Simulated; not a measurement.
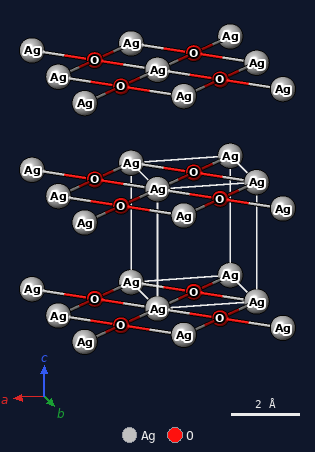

Starting structure of a crystal of AgO (a generated structure, set up in P4/mmm) (coarse preliminary run). The picture is a ball-and-stick view of the cell of the calculation, repeated 2 × 2 × 2 with one cell outlined, seen from a free direction.

Level of theory: DFT PBE, scalar-relativistic, plane waves, PAW.

Input
```yaml
crystal:
  lattice:
    - [3.0559307111, 0.0, 0.0]
    - [0.0, 3.0559307111, 0.0]
    - [0.0, 0.0, 3.6899639181]
  atoms:
    - { symbol: Ag, position: [0.0, 0.0, 0.0] }
    - { symbol: O, position: [0.5, 0.5, 0.0] }
basis:
  ecutwfc: 420
kpoints:
  mp_grid: { grid: [6, 6, 6] }
hamiltonian:
  xc: pbe
scf:
  occupations: { method: gaussian, width: 0.1 }
  lower_state_search: "off"
output:
  forces: true
  stress: true
  eigenvalues: true
relax:
  adjacent_minimum: "off"
  f_tol: 0.04
  max_steps: 70
  cell: { stress_tol: 0.4 }
```

Command:
```bash
dft run input.yaml --threads 1 --pin off --max-ram 2048MiB --backend cpu --events-out ev --progress --plain --runs-dir out
```

Predict the outcome.

The atoms keep their places relative to the cell (all moves are under 0.005 Å). The drawn cell changes as follows: a = b 3.056 → 3.041 Å (−0.5 %), c 3.690 → 3.718 Å (+0.8 %); the volume changes by −0.2 %. Among the contacts that change: Ag1–O2 2.161 → 2.151 Å. The space group stays P4/mmm (No. 123). After 2 accepted moves (3 points after the start) the energy has fallen by 1.1 meV per atom. All forces vanish by symmetry, so only the cell relaxes. The pressure goes from −1.14 to 0.08 GPa. At 1 point the geometry stayed and the basis and grid were re-selected for the new cell (energy shift of 0.1 meV per atom at most each time). The run took 7.3 s on 1 thread of Intel(R) Xeon(R) Platinum 8259CL CPU @ 2.50GHz (Skylake/Cascade Lake), on a shared host, peak memory 0.38 GiB.

Final geometry:

```
CELL_PARAMETERS angstrom
3.04146 0.00000 0.00000
0.00000 3.04146 0.00000
0.00000 0.00000 3.71832
ATOMIC_POSITIONS crystal
Ag 0.00000 0.00000 0.00000
O 0.50000 0.50000 0.00000
```
